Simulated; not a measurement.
**Single-point calculation, with input and output: CH5BN2**

CH5BN2, computed with PBE0/def2-SVPD, RKS.

A bond length was changed on purpose from its optimised value.

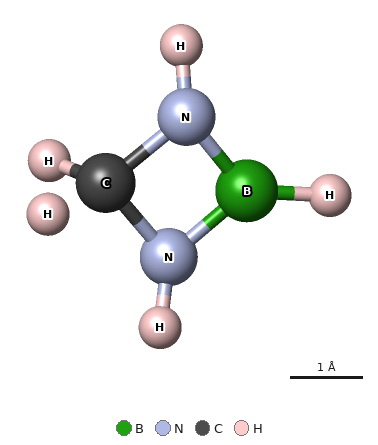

**Figure 1.** The input geometry (ball-and-stick view, seen at a tilt). Sticks are drawn by distance; a stretched bond gets none, so the picture shows separate pieces. Bond lengths as drawn: B–H 1.19 Å, B–N 1.43 Å, C–H 1.10 Å, C–N 1.46 Å and H–N 1.00 Å.

**Results in brief**

```csv
quantity,value
outcome,converged
total energy,−175.052539 hartree
basis functions,120
SCF solution under orbital rotations,stable
HOMO,−6.98 eV
LUMO,−1.57 eV
hardware,"1 thread of Arm Neoverse N1, 24 GiB of memory available, shared host"
wall time,17 s
peak memory,0.42 GiB
```

**The input**
```yaml
basis:
  gaussian: {orbitals: def2-SVPD}
crystal:
  periodic: [false, false, false]
  atoms:
    - {symbol: B, position_ang: [-0.530020, 1.707544, -0.072927]}
    - {symbol: N, position_ang: [0.771980, 1.153844, -0.279627]}
    - {symbol: C, position_ang: [0.438180, 0.101344, 0.673273]}
    - {symbol: "N", position_ang: [-0.883420, 0.687544, 0.864773]}
    - {symbol: H, position_ang: [-1.101520, 2.655644, -0.513327]}
    - {symbol: H, position_ang: [1.694580, 1.525744, -0.410227]}
    - {symbol: H, position_ang: [0.420000, -1.707100, -0.117100]}
    - {symbol: H, position_ang: [1.054980, 0.099644, 1.579873]}
    - {symbol: H, position_ang: [-1.711720, 0.159344, 1.068273]}
accuracy: high
hamiltonian: {xc: pbe0}
output: {orbitals: {seedname: orbitals}}
```

Command:
```bash
dft run input.yaml --threads 1 --pin off --max-ram 3480MiB --events-out events.jsonl --progress --plain --runs-dir runs
```

**Output**
```
Functional definition: PBE0
  name "PBE0"
  parameter a = 0.25
  parameter kappa = 0.804
  parameter beta = 0.06672455060314922
  exchange = (1 - a)*pbe_x(kappa = kappa, mu = beta*pi^2/3) + a*exact_x
  correlation = pbe_c(beta = beta)
2539 factors; integrals over basis functions are off by at most 3.0e-9 eV
mean field evaluation 1: about -4756.1482 eV, gradient 5.7e1 eV
mean field evaluation 2: about -4743.4452 eV, gradient 8.9e1 eV
mean field evaluation 4: about -4763.3570 eV, gradient 4.6e0 eV
mean field evaluation 8: about -4763.4222 eV, gradient 4.4e-2 eV
mean field evaluation 16: about -4763.4222 eV, gradient 4.3e-6 eV
mean field -4763.42224006 eV, -175.0525385588 hartree, gradient 7.9e-8 eV, S^2 0.000000; 0 other end points of the search recorded, 0 dependent functions left out
reference -4763.42224347 eV, -175.0525386841 hartree; 15, 15 occupied and 105, 105 virtual orbitals, 2539 factors
Total energy: -4763.42224347 eV, -175.0525386841 hartree
```

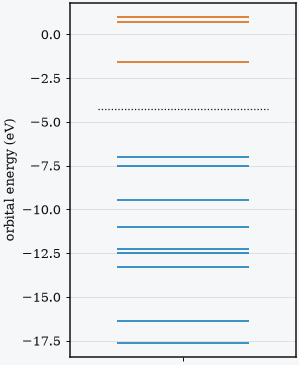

**Figure 2.** Orbital energies near the frontier; the dotted line parts filled from empty levels, and levels within 0.02 eV of each other stand side by side. Highest filled −6.98 eV, lowest empty −1.57 eV, 5.41 eV apart.
